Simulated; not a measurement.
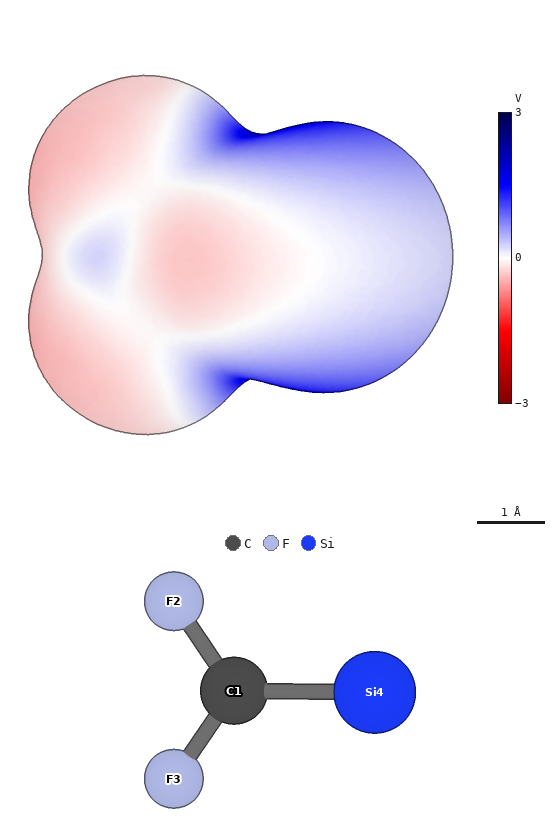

*CF2Si (SMILES FC(F)=[Si]). The electrostatic potential painted on the density surface at 0.001 e/bohr³, seen at a tilt; red is negative and blue positive. The bare structure is drawn below in the same view.*

Geometry: B3LYP-D3(BJ)/def2-SVP.

Method: isolated molecule in a Gaussian basis; Kohn-Sham density functional theory, functional PBE0.

Q: Which sites attract a positive test charge, and which a negative one?

A: A positive charge is drawn to the negative regions and a negative charge to the positive ones. The most negative region (about −0.4 V, or −9 kcal/mol for a unit charge) lies over F2 and F3, the most positive (about +2.1 V, or +48 kcal/mol for a unit charge) over Si4.

Q: What dipole moment does the calculation give?

A: Its dipole moment is 1.31 D.

Cost: the run behind this (4 atoms in its input) took 3.6 s of wall time on one thread of Intel Xeon Platinum 8488C (Sapphire Rapids). The host was shared, so the time is rough. The program was a development build.
